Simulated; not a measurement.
# FeRuS4: levels at named points, part 2 of 4

Aim: the gap, band edges and levels at named points of FeRuS4.

DFT PBEsol, scalar-relativistic, plane waves, PAW.

## Step 3: Rough relaxation on the coarse mesh

input.yaml: that of step 2 with these lines changed.

```diff
@@ -30 +30,6 @@
   eigenvalues: true
+relax:
+  adjacent_minimum: "off"
+  f_tol: 0.05
+  max_steps: 80
+  cell: { stress_tol: 0.5 }
```

Command:

```bash
dft run input.yaml --threads 4 --pin off --max-ram 10240MiB --backend cpu --events-out ev --progress --plain --runs-dir out
```

What it wrote:

```text
Warning: RAYON_NUM_THREADS=4 ignored (pool sized by the plan → 4); use --threads N
Engine: dft, x86_64-unknown-linux-gnu
Pseudopotentials: kind: paw
Pseudopotential: Ru, paw, valence charge 16, recommended cutoff 420 eV (normal), Ru.paw
Pseudopotential: Fe, paw, valence charge 16, recommended cutoff 420 eV (normal), Fe.paw
Pseudopotential: S, paw, valence charge 6, recommended cutoff 420 eV (normal), S.paw
Functional definition: PBEsol
  exchange = pbesol_x
  correlation = pbesol_c
Crystal: 12 atoms, lattice volume = 167.667 Å³
Basis set: ecut = 420 eV, 3239 PW (Γ), exchange–correlation on 80×80×80 points (8 copies of the dense FFT grid, shifted against one another)
Bands: 68, of which v1, the nominal top of the filled ones, is band 56 counted from 1 (55 counted from 0)
Symmetry: 4 space group operations
Space group: P21/c (ITA 14), of the structure as read, at distance tolerance 5.5e-5 Å
k-points: 30 of 64
Non-local potential: Ru, projectors of the file, l = 0: 3, l = 1: 2, l = 2: 2, l = 3: 1
Non-local potential: Fe, projectors of the file, l = 0: 3, l = 1: 2, l = 2: 3, l = 3: 1
Non-local potential: S, projectors of the file, l = 0: 2, l = 1: 2, l = 2: 2
PAW form: soft (Blöchl's): semilocal exchange-correlation on the pseudo side does not see the compensation charge
PAW frozen core: Ru, regenerated for the run's functional, and the local potential with it (the file was generated under x = pbe(κ = 0.804, μ = 0.2195149727645171), c = pbe(β = 0.06672455060314922))
PAW frozen core: Fe, regenerated for the run's functional, and the local potential with it (the file was generated under x = pbe(κ = 0.804, μ = 0.2195149727645171), c = pbe(β = 0.06672455060314922))
PAW frozen core: S, regenerated for the run's functional, and the local potential with it (the file was generated under x = pbe(κ = 0.804, μ = 0.2195149727645171), c = pbe(β = 0.06672455060314922))
PAW one-centre angular grid: Ru, 590 points (default); XC on 64 Gauss nodes
PAW one-centre angular grid: Fe, 590 points (default); XC on 64 Gauss nodes
PAW one-centre angular grid: S, 110 points (default); XC on 64 Gauss nodes
Initial density: superposition of atomic densities (neutral atoms: chi_scale 0, normalization atom), corrected by the library's trained network
Initial wavefunctions: pseudopotential atomic-orbital guess
Functional: x = pbesol(κ = 0.804, μ = 0.12345679012345678), c = pbesol(β = 0.046)
SCF iter   1: F=—  HF=-27617.880225 eV  |F-HF|=—  |Δ(HF+E_count)|=         —  Δρ=7.80e-3  dr2=6.89e-2  ethr=1.77e-3  ⟨swp⟩=7.0  Hψ=7880  notcnv=0  defer=1
preconditioner: auto → Resta (q_TF=auto, 2.551 Å⁻¹)  ε∞=11.6  [insulator: Δε(μ)=0.225 eV  Ē_g=7.889 eV  σ=0.100 eV  W_gap=0.88  n_scr=56 (ndim 8)  ℏωp=25.6 eV  f_vac=0.000  D(μ)=0.16/eV (n_scr^D=0)  ε∞_Penn≈11.6]
SCF iter   2: F=—  HF=-27617.862549 eV  |F-HF|=—  |Δ(HF+E_count)|=   1.77e-2  Δρ=3.75e-3  dr2=1.85e-2  ethr=6.15e-5  ⟨swp⟩=2.7  Hψ=3905  notcnv=0  defer=19
SCF iter   3: F=—  HF=-27617.858565 eV  |F-HF|=—  |Δ(HF+E_count)|=   3.98e-3  Δρ=8.60e-4  dr2=1.68e-3  ethr=1.66e-5  ⟨swp⟩=2.0  Hψ=2954  notcnv=0  defer=19
SCF iter   4: F=—  HF=-27617.858390 eV  |F-HF|=—  |Δ(HF+E_count)|=   1.74e-4  Δρ=1.93e-4  dr2=7.73e-5  ethr=1.50e-6  ⟨swp⟩=2.7  Hψ=3147  notcnv=0  defer=19
SCF iter   5: F=—  HF=-27617.858169 eV  |F-HF|=—  |Δ(HF+E_count)|=   2.22e-4  Δρ=8.32e-5  dr2=1.26e-5  ethr=6.90e-8  ⟨swp⟩=2.5  Hψ=3397  notcnv=0  defer=19
SCF iter   6: F=—  HF=-27617.858168 eV  |F-HF|=—  |Δ(HF+E_count)|=   7.57e-7  Δρ=2.03e-5  dr2=9.68e-7  ethr=1.12e-8  ⟨swp⟩=2.0  Hψ=2141  notcnv=0  defer=19
SCF iter   7: F=-27617.858168 eV  HF=-27617.858168 eV  |F-HF|=2.78e-8  |Δ(HF+E_count)|=   1.36e-7  Δρ=4.01e-6  dr2=4.59e-8  ethr=8.93e-11  ⟨swp⟩=7.1  Hψ=9751  notcnv=0
SCF 1 converged in 7 iterations: F = -27617.858168 eV  dr2 = 4.59e-8
relax step   1: F+E_penalty+E_count = -27617.85816776 eV  Δ(F+E_penalty+E_count) = +0.000e0 eV  max|allowed force component| = 8.016e-1 eV/Å  Δτ_max = 0.0000 Å  P = -3.542 GPa  Ω = 167.667 Å³  (7 SCF iters, dr2 threshold 1.00e-7 eV, accepted)
Crystal: 12 atoms, lattice volume = 164.937 Å³
Basis set: ecut = 420 eV, 3215 PW (Γ), exchange–correlation on 80×80×80 points (8 copies of the dense FFT grid, shifted against one another)
Initial density: handed on by an earlier stage of this run
Initial wavefunctions: those handed on with the density
iter 1 solved again at ethr=3.98e-5 eV; its pass at ethr=3.10e-3 eV (dr2=4.45e-2 eV) is discarded
SCF iter   1: F=—  HF=-27618.133503 eV  |F-HF|=—  |Δ(HF+E_count)|=         —  Δρ=7.19e-3  dr2=4.47e-2  ethr=3.98e-5  ⟨swp⟩=1.0  Hψ=9130  notcnv=0
preconditioner: auto → Resta (q_TF=auto, 2.558 Å⁻¹)  ε∞=11.6  [insulator: Δε(μ)=0.266 eV  Ē_g=7.956 eV  σ=0.100 eV  W_gap=0.94  n_scr=36 (ndim 8)  ℏωp=25.9 eV  f_vac=0.000  D(μ)=0.09/eV (n_scr^D=0)  ε∞_Penn≈11.6]
SCF iter   2: F=—  HF=-27618.126025 eV  |F-HF|=—  |Δ(HF+E_count)|=   7.48e-3  Δρ=3.88e-3  dr2=1.55e-2  ethr=3.98e-5  ⟨swp⟩=1.0  Hψ=2040  notcnv=0
SCF iter   3: F=—  HF=-27618.122064 eV  |F-HF|=—  |Δ(HF+E_count)|=   3.96e-3  Δρ=4.73e-4  dr2=7.00e-4  ethr=1.38e-5  ⟨swp⟩=2.7  Hψ=3123  notcnv=0
SCF iter   4: F=—  HF=-27618.121886 eV  |F-HF|=—  |Δ(HF+E_count)|=   1.78e-4  Δρ=1.72e-4  dr2=1.06e-4  ethr=6.25e-7  ⟨swp⟩=2.1  Hψ=3721  notcnv=0
SCF iter   5: F=—  HF=-27618.121859 eV  |F-HF|=—  |Δ(HF+E_count)|=   2.64e-5  Δρ=7.42e-5  dr2=1.06e-5  ethr=9.47e-8  ⟨swp⟩=2.0  Hψ=2792  notcnv=0
SCF iter   6: F=-27618.121858 eV  HF=-27618.121858 eV  |F-HF|=3.78e-7  |Δ(HF+E_count)|=   9.06e-7  Δρ=1.90e-5  dr2=4.13e-7  ethr=1.07e-9  ⟨swp⟩=4.0  Hψ=8015  notcnv=0
SCF 2 converged in 6 iterations: F = -27618.121858 eV  dr2 = 4.13e-7
relax step   2: F+E_penalty+E_count = -27618.12185784 eV  Δ(F+E_penalty+E_count) = -2.637e-1 eV  max|allowed force component| = 1.935e-1 eV/Å  Δτ_max = 0.0441 Å  P = -2.044 GPa  Ω = 164.937 Å³  energy of the carried Pulay correction = +5.817e-4 eV  (6 SCF iters, dr2 threshold 1.20e-6 eV, accepted)
Crystal: 12 atoms, lattice volume = 162.411 Å³
Basis set: ecut = 420 eV, 3163 PW (Γ), exchange–correlation on 80×80×80 points (8 copies of the dense FFT grid, shifted against one another)
iter 1 solved again at ethr=1.61e-5 eV; its pass at ethr=3.10e-3 eV (dr2=1.80e-2 eV) is discarded
SCF iter   1: F=—  HF=-27618.159920 eV  |F-HF|=—  |Δ(HF+E_count)|=         —  Δρ=3.89e-3  dr2=1.76e-2  ethr=1.61e-5  ⟨swp⟩=2.0  Hψ=9858  notcnv=0
preconditioner: auto → Resta (q_TF=auto, 2.564 Å⁻¹)  ε∞=11.5  [insulator: Δε(μ)=0.271 eV  Ē_g=8.039 eV  σ=0.100 eV  W_gap=0.94  n_scr=32 (ndim 8)  ℏωp=26.1 eV  f_vac=0.000  D(μ)=0.10/eV (n_scr^D=0)  ε∞_Penn≈11.5]
SCF iter   2: F=—  HF=-27618.157730 eV  |F-HF|=—  |Δ(HF+E_count)|=   2.19e-3  Δρ=2.11e-3  dr2=6.19e-3  ethr=1.57e-5  ⟨swp⟩=1.0  Hψ=2040  notcnv=0
SCF iter   3: F=—  HF=-27618.156589 eV  |F-HF|=—  |Δ(HF+E_count)|=   1.14e-3  Δρ=2.14e-4  dr2=8.69e-5  ethr=5.53e-6  ⟨swp⟩=1.4  Hψ=2400  notcnv=0
SCF iter   4: F=—  HF=-27618.156597 eV  |F-HF|=—  |Δ(HF+E_count)|=   8.72e-6  Δρ=8.45e-5  dr2=1.21e-5  ethr=7.76e-8  ⟨swp⟩=2.2  Hψ=3280  notcnv=0
SCF iter   5: F=—  HF=-27618.156596 eV  |F-HF|=—  |Δ(HF+E_count)|=   1.61e-6  Δρ=3.18e-5  dr2=1.84e-6  ethr=1.08e-8  ⟨swp⟩=2.1  Hψ=2961  notcnv=0
SCF iter   6: F=-27618.156596 eV  HF=-27618.156596 eV  |F-HF|=6.29e-8  |Δ(HF+E_count)|=   1.02e-7  Δρ=8.10e-6  dr2=9.45e-8  ethr=1.07e-9  ⟨swp⟩=4.7  Hψ=7146  notcnv=0
SCF 3 converged in 6 iterations: F = -27618.156596 eV  dr2 = 9.45e-8
relax step   3: F+E_penalty+E_count = -27618.15659571 eV  Δ(F+E_penalty+E_count) = -3.474e-2 eV  max|allowed force component| = 6.610e-2 eV/Å  Δτ_max = 0.0207 Å  P = +0.425 GPa  Ω = 162.411 Å³  energy of the carried Pulay correction = +1.128e-3 eV  (6 SCF iters, dr2 threshold 1.20e-6 eV, accepted)
Crystal: 12 atoms, lattice volume = 162.772 Å³
Basis set: ecut = 420 eV, 3187 PW (Γ), exchange–correlation on 80×80×80 points (8 copies of the dense FFT grid, shifted against one another)
iter 1 solved again at ethr=9.17e-7 eV; its pass at ethr=3.10e-3 eV (dr2=1.03e-3 eV) is discarded
SCF iter   1: F=—  HF=-27618.160397 eV  |F-HF|=—  |Δ(HF+E_count)|=         —  Δρ=1.04e-3  dr2=1.16e-3  ethr=9.17e-7  ⟨swp⟩=3.0  Hψ=9187  notcnv=0
preconditioner: auto → Resta (q_TF=auto, 2.563 Å⁻¹)  ε∞=11.5  [insulator: Δε(μ)=0.256 eV  Ē_g=8.025 eV  σ=0.100 eV  W_gap=0.92  n_scr=32 (ndim 8)  ℏωp=26.0 eV  f_vac=0.000  D(μ)=0.13/eV (n_scr^D=0)  ε∞_Penn≈11.5]
SCF iter   2: F=—  HF=-27618.160230 eV  |F-HF|=—  |Δ(HF+E_count)|=   1.67e-4  Δρ=5.11e-4  dr2=3.59e-4  ethr=9.17e-7  ⟨swp⟩=1.0  Hψ=2040  notcnv=0
SCF iter   3: F=—  HF=-27618.160141 eV  |F-HF|=—  |Δ(HF+E_count)|=   8.91e-5  Δρ=8.06e-5  dr2=1.80e-5  ethr=3.20e-7  ⟨swp⟩=2.5  Hψ=3116  notcnv=0
SCF iter   4: F=—  HF=-27618.160136 eV  |F-HF|=—  |Δ(HF+E_count)|=   4.78e-6  Δρ=2.78e-5  dr2=1.24e-6  ethr=1.60e-8  ⟨swp⟩=2.7  Hψ=3338  notcnv=0
iter 5 did not close the SCF: its close was put off for the readings that it lacked (scf_convergence_deferred on its scf_iter line)
SCF iter   5: F=-27618.160136 eV  HF=-27618.160136 eV  |F-HF|=8.83e-8  |Δ(HF+E_count)|=   2.11e-7  Δρ=6.77e-6  dr2=1.03e-7  ethr=1.11e-9  ⟨swp⟩=2.4  Hψ=3132  notcnv=0
SCF iter   6: F=-27618.160136 eV  HF=-27618.160136 eV  |F-HF|=5.00e-9  |Δ(HF+E_count)|=   1.26e-8  Δρ=1.97e-6  dr2=6.81e-9  ethr=9.18e-11  ⟨swp⟩=2.0  Hψ=5885  notcnv=0
SCF 4 converged in 6 iterations: F = -27618.160136 eV  dr2 = 6.81e-9
relax step   4: F+E_penalty+E_count = -27618.16013599 eV  Δ(F+E_penalty+E_count) = -3.540e-3 eV  max|allowed force component| = 3.843e-2 eV/Å  Δτ_max = 0.0041 Å  P = +0.043 GPa  Ω = 162.772 Å³  energy of the carried Pulay correction = +1.050e-3 eV  (6 SCF iters, dr2 threshold 1.20e-6 eV, accepted)
Initial wavefunctions: pseudopotential atomic-orbital guess (no wavefunctions were taken with the density)
iter 1 solved again at ethr=1.15e-6 eV; its pass at ethr=3.10e-3 eV (dr2=1.28e-3 eV) is discarded
SCF iter   1: F=—  HF=-27618.159127 eV  |F-HF|=—  |Δ(HF+E_count)|=         —  Δρ=3.96e-5  dr2=4.62e-7  ethr=1.15e-6  ⟨swp⟩=3.3  Hψ=12750  notcnv=0
eigensolver tolerance schedule: the retry pair's looser diagonalisation over-reported the residual by 2778.93 of it (diagonalisation noise at an unbounded share of the residual, at the tolerance the schedule requests for it); recorded, not acted on — ethr = c·dr2/N_el stays at c = 1.0e-1
preconditioner: auto → Resta (q_TF=auto, 2.563 Å⁻¹)  ε∞=11.5  [insulator: Δε(μ)=0.262 eV  Ē_g=8.026 eV  σ=0.100 eV  W_gap=0.92  n_scr=32 (ndim 8)  ℏωp=26.0 eV  f_vac=0.000  D(μ)=0.13/eV (n_scr^D=0)  ε∞_Penn≈11.5]
SCF iter   2: F=—  HF=-27618.159169 eV  |F-HF|=—  |Δ(HF+E_count)|=   4.19e-5  Δρ=2.29e-5  dr2=2.41e-7  ethr=4.12e-10  ⟨swp⟩=2.6  Hψ=4006  notcnv=0
iter 3 did not close the SCF: its close was put off for the readings that it lacked (scf_convergence_deferred on its scf_iter line)
SCF iter   3: F=-27618.159169 eV  HF=-27618.159169 eV  |F-HF|=2.87e-9  |Δ(HF+E_count)|=   3.96e-8  Δρ=1.99e-6  dr2=3.58e-9  ethr=2.15e-10  ⟨swp⟩=1.0  Hψ=2041  notcnv=0
iter 4 did not close the SCF: its close was put off for the readings that it lacked (scf_convergence_deferred on its scf_iter line)
SCF iter   4: F=-27618.159169 eV  HF=-27618.159169 eV  |F-HF|=7.28e-11  |Δ(HF+E_count)|=  7.28e-11  Δρ=4.96e-7  dr2=2.89e-10  ethr=3.20e-12  ⟨swp⟩=2.0  Hψ=3645  notcnv=0
iter 5 did not close the SCF: its close was put off for the readings that it lacked (scf_convergence_deferred on its scf_iter line)
SCF iter   5: F=-27618.159169 eV  HF=-27618.159169 eV  |F-HF|=6.91e-11  |Δ(HF+E_count)|=  2.04e-10  Δρ=2.13e-7  dr2=8.33e-11  ethr=1.00e-12  ⟨swp⟩=2.0  Hψ=2209  notcnv=0
SCF iter   6: F=-27618.159169 eV  HF=-27618.159169 eV  |F-HF|=3.64e-12  |Δ(HF+E_count)|=  1.09e-11  Δρ=6.18e-8  dr2=7.25e-12  ethr=1.00e-12  ⟨swp⟩=1.6  Hψ=4318  notcnv=0
SCF 5 converged in 6 iterations: F = -27618.159169 eV  dr2 = 7.25e-12
relax step   5: F+E_penalty+E_count = -27618.15916869 eV  Δ(F+E_penalty+E_count) = +9.673e-4 eV  max|allowed force component| = 3.845e-2 eV/Å  Δτ_max = 0.0000 Å  P = +0.042 GPa  Ω = 162.772 Å³  stress off target by 2.26e-1 GPa  SCF on the basis re-selected at this cell (its energy is not comparable with the rows above)  (6 SCF iters)
basis re-selected at this cell: Δ(F+E_penalty+E_count) = +9.673e-4 eV, ΔP = -0.001 GPa vs the last step (what re-selecting the basis moved, of the pressure what is left beyond the Pulay correction that the steps carried, after the strain that the cell walked since its last selection, with what the two solves' SCF thresholds leave and, on support functions, any second-order correction that the steps lacked; it is no measure of the basis error at this ecutwfc). This SCF's stress stands 2.26e-1 GPa from its target on what of the cell is left free (relax.cell.stress_tol is 5.00e-1 GPa) and its largest allowed force component is 3.84e-2 eV/Å (relax.f_tol is 5.00e-2 eV/Å): within both
SCF converged after 6 iterations
Free energy (F): -27618.159169 eV
Harris-Foulkes:  -27618.159169 eV  (|F-HF|=3.64e-12)
Internal energy: -27618.158542 eV  (E = F + TS)
E sigma→0 (E₀):  -27618.158856 eV
Entropy (-TS):   -0.000626 eV (-0.052 meV/atom)
Fermi energy:    13.798953 eV
--- Per-component energies (eV) ---
  E_band       = -660.731591
  E_kinetic    = 2620.195123
  E_local      = -9933.075107  (includes V_loc(G=0)·N_el)
  E_nonlocal   = 1348.912436
  E_hartree    = 3937.439109
  E_xc         = -1395.895539
  E_vxc        = -1498.111918  (∫ρ·V_xc dr)
  E_paw        = -14138.520952  (= ΣΔE_a)
  E_vpaw       = -1073.531377  (= ΣTr[D̂ρ^β])
  E_aug_tail   = 0.001190  (compensation charges beyond the density's cutoff)
  E_ewald      = -10058.575393
  E_core_change = 1.360590  (= ΣΔE_core)
  E_smearing   = -0.000626  (= −TS)
  E_closure    = -0.000000  (closes the sum)
  Σ components = -27618.159169   (vs F -27618.159169, Δ=0.00e0)
--- Forces (eV/Å), atoms counted from 1 ---
  atom   1  Ru     0.00000000    -0.00000000    -0.00000000
  atom   2  Ru     0.00000000     0.00000000     0.00000000
  atom   3  Fe     0.00000000     0.00000000     0.00000000
  atom   4  Fe    -0.00000000     0.00000000     0.00000000
  atom   5  S     -0.02753544    -0.03844945    -0.01564119
  atom   6  S      0.02753544     0.03844945    -0.01564119
  atom   7  S      0.01917066    -0.02115603    -0.02318173
  atom   8  S     -0.01917066     0.02115603    -0.02318173
  atom   9  S      0.02753544     0.03844945     0.01564119
  atom  10  S     -0.02753544    -0.03844945     0.01564119
  atom  11  S     -0.01917066     0.02115603     0.02318173
  atom  12  S      0.01917066    -0.02115603     0.02318173
  max |Σ_I F_I| component: 3.47e-18 eV/Å
--- Stress (GPa, compression-positive) ---
        0.099989       0.111062       0.000000
        0.111062       0.128545       0.000000
        0.000000       0.000000      -0.103408
  P = ⅓ Tr σ = 0.0417 GPa (0.417 kbar)
--- Band table (eV; the first three rows and the last of 30) ---
  k-point 0: bands = ["-72.3867", "-72.3866", "-58.2944", "-58.2935", "-38.7335", "-38.7335", "-38.7063", "-38.7058", "-38.4141", "-38.4138", "-28.4852", "-28.4773", "-28.4634", "-28.4597", "-28.2496", "-28.2480", "-3.1011", "-1.2854", "-1.1089", "-0.9503", "1.3121", "1.3451", "1.3922", "2.7057", "6.5184", "6.5972", "6.7156", "7.8938", "7.9066", "7.9473", "8.2176", "8.3718", "8.7602", "8.8002", "8.8245", "8.9044", "9.1088", "9.2641", "9.4298", "9.8044", "9.8206", "11.1336", "11.1434", "11.1601", "11.9123", "12.0601", "12.1628", "12.7713", "12.8133", "12.9546", "13.0829", "13.0831", "13.1351", "13.1504", "13.1942", "13.4241", "13.9089", "15.2415", "15.6081", "15.8734", "16.3590", "16.3841", "16.4057", "17.4546", "17.5548", "18.1446", "18.1981", "18.4478"]
  k-point 1: bands = ["-72.3867", "-72.3866", "-58.2943", "-58.2937", "-38.7335", "-38.7335", "-38.7063", "-38.7059", "-38.4140", "-38.4138", "-28.4838", "-28.4781", "-28.4632", "-28.4604", "-28.2495", "-28.2484", "-2.8666", "-1.5110", "-1.0372", "-1.0161", "1.3586", "1.3752", "1.4368", "2.3137", "6.5120", "6.5751", "6.6810", "7.3380", "7.4864", "7.9272", "8.1223", "8.5547", "8.7309", "8.7792", "8.8321", "9.0390", "9.5683", "9.5824", "9.6786", "10.0670", "10.4159", "10.5964", "10.7634", "11.6826", "12.1324", "12.4395", "12.5801", "12.6582", "12.7022", "12.8609", "13.0136", "13.0771", "13.0951", "13.2071", "13.3827", "13.4722", "14.5952", "15.1487", "15.6913", "15.7451", "16.1479", "16.2152", "16.5953", "16.7020", "17.4203", "17.6594", "17.7247", "18.0787"]
  k-point 2: bands = ["-72.3867", "-72.3867", "-58.2940", "-58.2940", "-38.7335", "-38.7335", "-38.7061", "-38.7061", "-38.4139", "-38.4139", "-28.4808", "-28.4808", "-28.4620", "-28.4620", "-28.2490", "-28.2490", "-2.2395", "-2.2395", "-0.9567", "-0.9567", "1.3871", "1.3871", "1.7319", "1.7319", "6.4197", "6.4197", "6.7397", "6.7397", "7.4942", "7.4942", "8.5864", "8.5864", "8.7114", "8.7114", "9.2844", "9.2844", "9.9167", "9.9167", "9.9764", "9.9764", "10.5315", "10.5315", "11.0609", "11.0609", "12.1799", "12.1799", "12.6585", "12.6585", "13.0205", "13.0205", "13.1050", "13.1050", "13.3172", "13.3172", "13.5631", "13.5631", "15.2643", "15.2643", "15.5272", "15.5272", "16.2476", "16.2476", "16.4643", "16.4643", "17.0660", "17.0660", "17.6329", "17.6329"]
  k-point 29: bands = ["-72.3867", "-72.3867", "-58.2939", "-58.2939", "-38.7335", "-38.7335", "-38.7061", "-38.7061", "-38.4139", "-38.4139", "-28.4822", "-28.4822", "-28.4611", "-28.4611", "-28.2489", "-28.2489", "-1.3233", "-1.3233", "-1.2571", "-1.2571", "0.5954", "0.5954", "1.0715", "1.0715", "6.7101", "6.7101", "6.8615", "6.8615", "8.2194", "8.2194", "8.2739", "8.2739", "8.4261", "8.4261", "8.7570", "8.7570", "11.1305", "11.1305", "11.3693", "11.3693", "11.6081", "11.6081", "11.6968", "11.6968", "11.8547", "11.8547", "12.0086", "12.0086", "12.2221", "12.2221", "12.3931", "12.3931", "12.8032", "12.8032", "13.1591", "13.1591", "15.0791", "15.0791", "15.5445", "15.5445", "16.5452", "16.5452", "16.8535", "16.8535", "17.0608", "17.0608", "17.4557", "17.4557"]
--- Relaxed structure (4 steps of the walk, 4 accepted, 1 SCFs on fresh bases) ---
  F+E_penalty+E_count = -27618.15916869 eV   max|allowed force component| = 3.845e-2 eV/Å   (the final SCF, on the basis selected at the relaxed cell)
  cell:  # Å, volume = 162.7721 Å³
    - [5.460609064481638, -0.007733442554469845, 0.0]
    - [-0.007733442554469845, 5.456018456127818, 0.0]
    - [0.0, 0.0, 5.463411332991698]
  atoms:
    - { symbol: Ru, position: [1.1141801731440996e-19, -5.2432008147957615e-20, 0.0] }
    - { symbol: Ru, position: [0.5000000000000001, -1.0842021724855044e-19, 0.5000000000000001] }
    - { symbol: Fe, position: [0.5000000000000001, 0.5000000000000001, 0.0] }
    - { symbol: Fe, position: [0.0, 0.5000000000000001, 0.5000000000000001] }
    - { symbol: S, position: [0.37914761731760477, 0.39127767037272415, 0.3789507852032773] }
    - { symbol: S, position: [0.12085238268239529, 0.608722329627276, 0.8789507852032775] }
    - { symbol: S, position: [0.8893493407137705, 0.12371282620385889, 0.6107079227748001] }
    - { symbol: S, position: [0.6106506592862297, 0.8762871737961413, 0.11070792277480006] }
    - { symbol: S, position: [0.6208523826823954, 0.608722329627276, 0.6210492147967228] }
    - { symbol: S, position: [0.8791476173176052, 0.3912776703727241, 0.1210492147967228] }
    - { symbol: S, position: [0.11065065928622982, 0.8762871737961413, 0.3892920772252] }
    - { symbol: S, position: [0.38934934071377025, 0.12371282620385889, 0.8892920772252005] }
```

It took 37 s on 4 threads of Intel Xeon at 2.70GHz, shared host; peak memory 0.82 GiB.

Relaxation path:

```
step  energy from step 1 (eV/cell)  largest force component (eV/Å)  pressure (GPa)  volume (Å³)
   1                        0.0000                          0.8016           -3.54       167.67
   2                       -0.2637                          0.1935           -2.04       164.94
   3                       -0.2984                          0.0661            0.43       162.41
   4                       -0.3020                          0.0384            0.04       162.77
   5                       -0.3010                          0.0384            0.04       162.77
```

Step 1 is the start. Step 5 repeats the geometry before it on a plane-wave basis chosen anew for that cell, so its energy need not be comparable with the rows above.

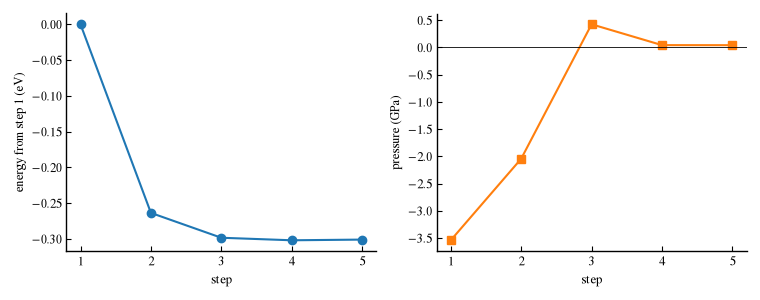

Energy and pressure along the relaxation.

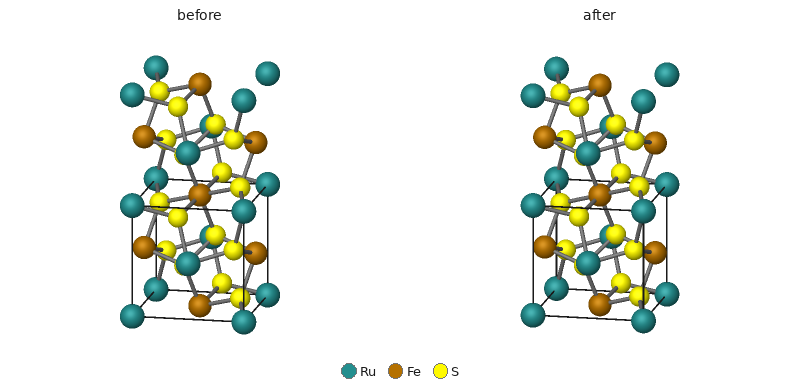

The structure before (left) and after (right) the relaxation, drawn at the same scale.

|  | before | after | change |
| --- | --- | --- | --- |
| a (Å) | 5.514 | 5.461 | -1.0 % |
| b (Å) | 5.514 | 5.456 | -1.1 % |
| c (Å) | 5.514 | 5.463 | -0.9 % |
| γ (°) | 90.00 | 90.16 | +0.2 % |
| volume (Å³/atom) | 13.97 | 13.56 | -2.9 % |
| shortest distance (Å) | 2.200 | 2.181 | -0.9 % |
| space group (0.01 Å) | P2_1/c | P2_1/c | same |

Forces and stress were held to the start's 4 operations: a distortion of lower symmetry was not tested.

[end of part 2 of 4]
